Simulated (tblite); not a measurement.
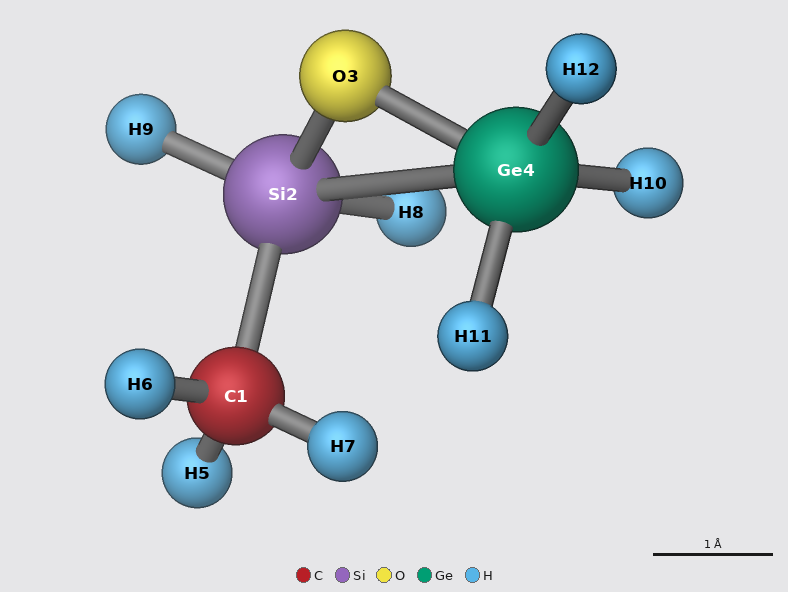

Orthographic view with a scale bar. Geometry: a distorted geometry made from a computed force field or distance geometry start structure, not a minimum.

Write Cartesian coordinates in Å in the frame of the picture: x to the right, y up, z towards the viewer, origin at the mean of the atomic positions.

```xyz
12
CH8GeOSi
C   -1.05  -1.19  -0.26
Si  -0.65   0.52  -0.95
O   -0.12   1.52   0.35
Ge   1.32   0.73   1.02
H   -1.37  -1.84  -1.09
H   -1.85  -1.08   0.49
H   -0.14  -1.61   0.21
H    0.44   0.37  -1.94
H   -1.85   1.07  -1.57
H    2.44   0.61  -0.05
H    0.96  -0.68   1.56
H    1.87   1.58   2.21
```
